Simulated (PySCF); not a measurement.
```xyz
5
charge 0, multiplicity 2
Cl    0.0000   -1.2241    0.0000
Cl    1.1268    2.3046    0.0000
Cl   -0.1222   -1.8233   -2.1286
Cl   -0.1222   -1.8233    2.1286
Cl   -0.8823    2.5661    0.0000
```

Describe the molecule in this file.

It has 5 atoms: 5 chlorine (Cl₅). Judged by distances it falls into 2 fragments: Cl3, Cl2. It is an open-shell species. Coordination: 1 Cl bent.

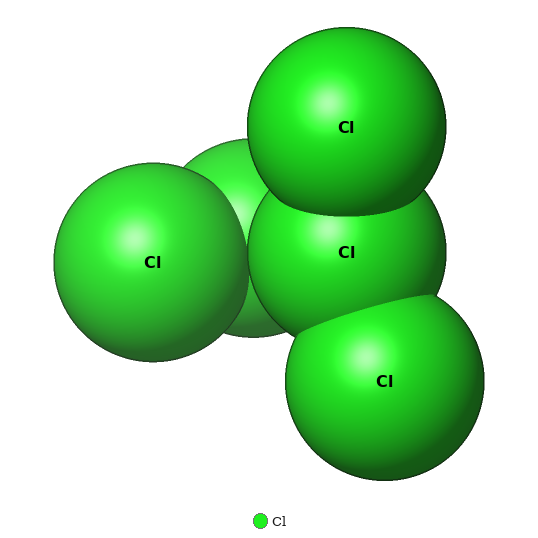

Figure made from data computed with PySCF.

Time and hardware: the PySCF run behind this (5 atoms in its input) took 66 s (wall time) on 4 threads of Intel Xeon at 2.6 GHz (Ice Lake). The host was shared with other jobs.
